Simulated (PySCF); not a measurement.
C6H17GaO (SMILES C[CH2][Ga](<-[OH2])([CH2]C)[CH2]C)

Input

```
{"job": {"kind": "uv", "xc": "PBE0", "basis": "def2-SVPD", "ip": false, "nstates": 15}, "charge": 0, "multiplicity": 1}
Ga     0.105847     0.042478    -0.314772
O     -0.009891    -0.040020     1.921341
H     -0.287582    -0.926099     2.185541
H     -0.727692     0.545938     2.192628
C      2.084892     0.051431    -0.503012
C      2.781626    -1.189800     0.045260
H      2.471700     0.959273    -0.008262
H      2.321895     0.179810    -1.574902
H      3.878173    -1.157447    -0.079167
H      2.590757    -1.317947     1.124304
H      2.430554    -2.110094    -0.450422
C     -0.912273     1.756317    -0.460319
C     -0.181950     2.984749     0.077432
H     -1.896130     1.643304     0.032719
H     -1.155863     1.902896    -1.528382
H     -0.764217     3.916521    -0.031439
H      0.063020     2.888375     1.149669
H      0.777994     3.142158    -0.440371
C     -0.911312    -1.660468    -0.576357
C     -2.341143    -1.639029    -0.043395
H     -0.342841    -2.496625    -0.128546
H     -0.920849    -1.879835    -1.659236
H     -2.877624    -2.592515    -0.190639
H     -2.378668    -1.428457     1.041522
H     -2.942528    -0.851082    -0.525470
```

Command:

```sh
OMP_NUM_THREADS=2 python probes_run.py task.json out
```

Geometry: PBE0-D3(BJ)/def2-SVP.

These are results of PySCF 2.14.0, PBE0/def2-SVPD, SCF density, gas phase, not measurements.

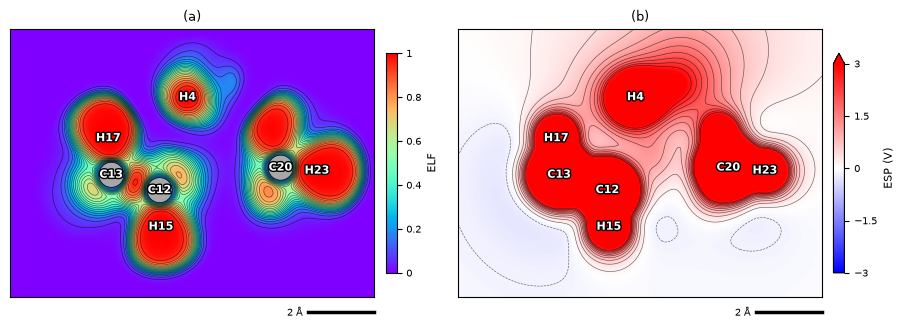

Figure 1. (a) electron localisation function; (b) electrostatic potential on the plane of atoms C13, C12 and H15. Grey discs cover the atomic cores in the ELF map.

Q: Describe what can be read from this map.

A: The plane passes through H and C nuclei.
C–C (1.53 Å): the ELF peaks at about 0.95 between the atoms: a covalent bond.
C–H (1.11 Å): the ELF climbs to about 1 towards the hydrogen, as it does in any bond to H: an ordinary covalent bond to hydrogen.
The potential has no marked negative region in this plane.

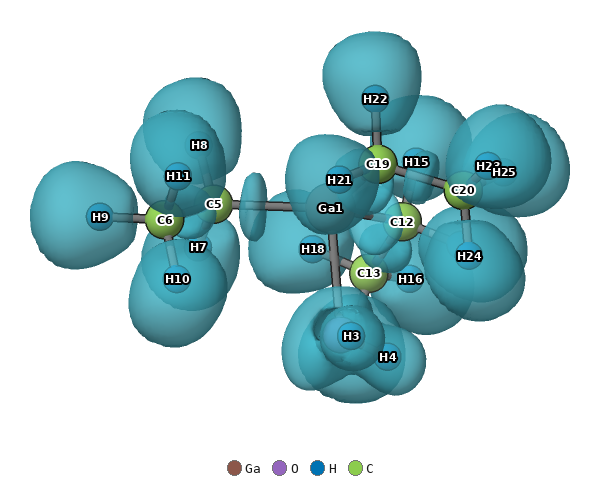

Figure 2. Isosurface of the ELF at 0.8 (cyan), seen from one side. Core shells and regions of very low density are left out.

Q: Identify the bonds, lone pairs and shells in this picture.

A: At this value the surface marks out three regions between bonded C–C atoms (shared pairs), 15 regions around hydrogen nuclei, three lobes of the valence shell of C pointing towards Ga (polar bonds) and one joined region spread over several atoms (H, O), in which their bonds and any lone pairs are merged. Profiles from the grid: C–Ga (1.99 Å): the ELF peaks at about 0.95 in the valence shell of C, 0.7 Å from its nucleus, and is about 0.60 at the midpoint.

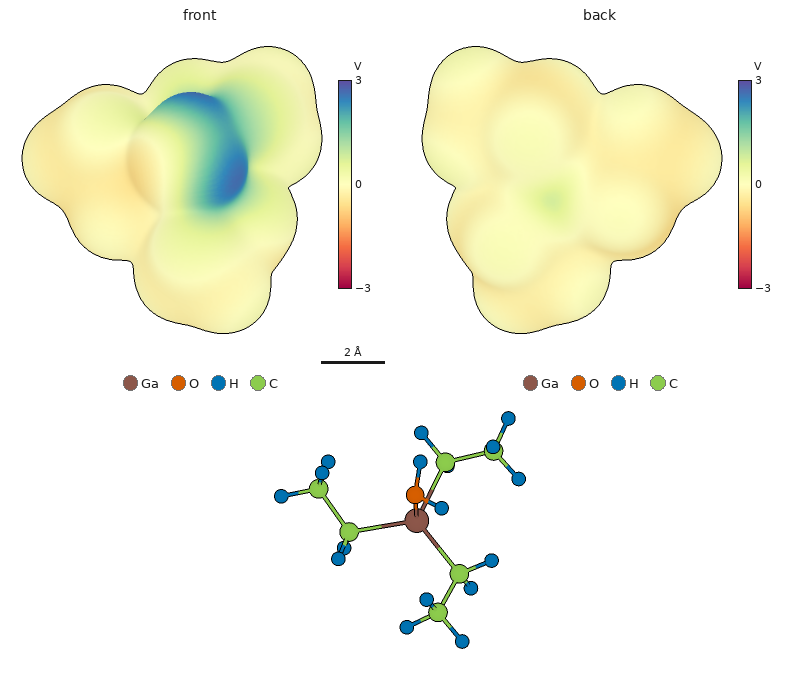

Figure 3. The electrostatic potential painted on the density surface at 0.001 e/bohr³, seen from the front and from behind; red is negative and blue positive. The bare structure is drawn below in the same view.

Q: Where is the surface potential most negative and most positive?

A: The most negative region (about −0.6 V) lies over O2 and C5, the most positive (about +2.6 V) over H3 and H4.

Q: How polar is the molecule by this calculation?

A: Its dipole moment is 2.78 D.

Time and hardware: the TDDFT PBE0/def2-SVPD run behind this (25 atoms in its input) needed 66 s of wall time on 2 threads of Intel Xeon 6975P-C, with a peak memory of 2 GiB. The host was shared with other jobs, which can slow a run.
